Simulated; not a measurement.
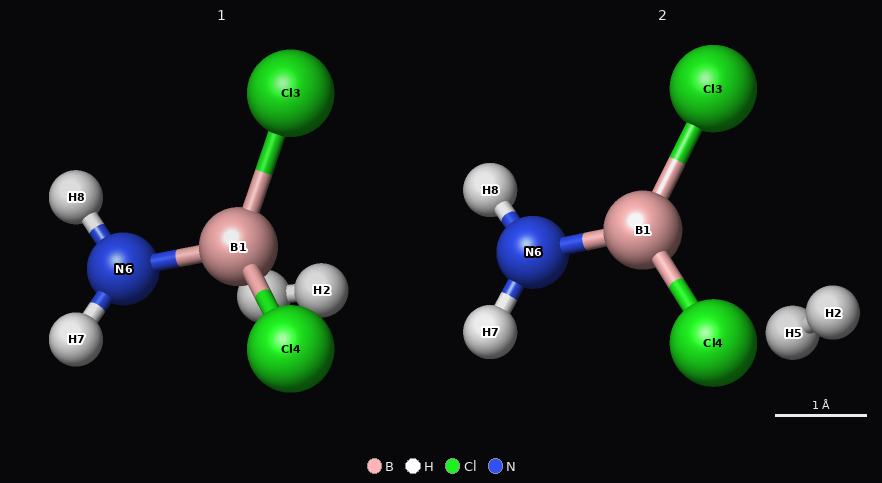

Two geometries of BNH4Cl2 (started from a transition state, displaced along its imaginary mode), drawn at one scale. One is the start of a relaxation, the other its converged end. The picture is a ball-and-stick view, seen at a tilt.

The calculation used an electronic-structure code, RKS PBE0-D4/def2-TZVP. Set-up: force threshold 0.005 eV/Å; at most 200 steps.

Question: Which of the two is the end point?

Answer: Structure 2 is the relaxed one. The atom that moves furthest after the best rigid fit is H5 (1.45 Å). By element the largest moves are H 1.45 Å, B 0.63 Å, N 0.60 Å, Cl 0.26 Å. Among the contacts that change: B1–H5 1.496 → 3.454 Å, B1–H2 1.582 → 3.214 Å, H2–H5 0.660 → 0.746 Å, B1–N6 1.435 → 1.384 Å. Among the angles between lasting bonds that change: B1–N6–H7 117.4° → 122.3°, Cl3–B1–Cl4 116.3° → 119.4°. The energy falls by 36.9 kcal/mol in 20 geometry steps. The largest force component goes from 5.7 to 0.0025 eV/Å. The forces were under the threshold at step 13 (counted from 0), but the run went on from there. Cost: 34 s on 4 threads of Arm Neoverse V2 (shared host).
